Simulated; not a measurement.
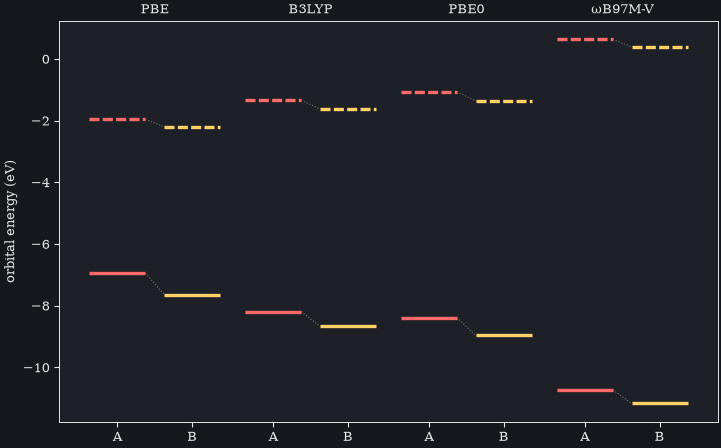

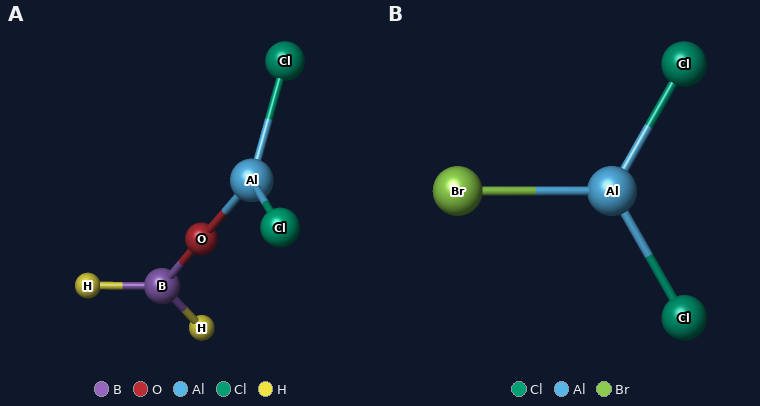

One change: A, AlBH₂OCl₂ (SMILES B[O][Al]([Cl])[Cl]), becomes B, AlBrCl₂ (SMILES [Cl][Al]([Cl])[Br]). BH₂O (bound through O) on Al is replaced by Br. HOMO (solid) and LUMO (dashed) computed in def2-TZVPP at PBE0-D4/def2-TZVP geometries, both minima by their frequencies, gas phase. Empty levels above zero depend strongly on the basis.

What does the change do to HOMO and LUMO?

PBE: the HOMO falls by 0.69 eV, the LUMO falls by 0.25 eV, and the separation goes from 4.99 to 5.44 eV. B3LYP: the HOMO falls by 0.47 eV, the LUMO falls by 0.28 eV, and the separation goes from 6.85 to 7.05 eV. PBE0: the HOMO falls by 0.58 eV, the LUMO falls by 0.30 eV, and the separation goes from 7.32 to 7.60 eV. ωB97M-V: the HOMO falls by 0.44 eV, the LUMO falls by 0.24 eV, and the separation goes from 11.36 to 11.56 eV.

Do the functionals agree on the effect?

They agree on the direction for both levels; the HOMO shift lies between −0.69 and −0.44 eV and the LUMO shift between −0.30 and −0.24 eV, while the separations themselves differ by up to 6.4 eV between functionals.

Note: one conformer of each flexible molecule.
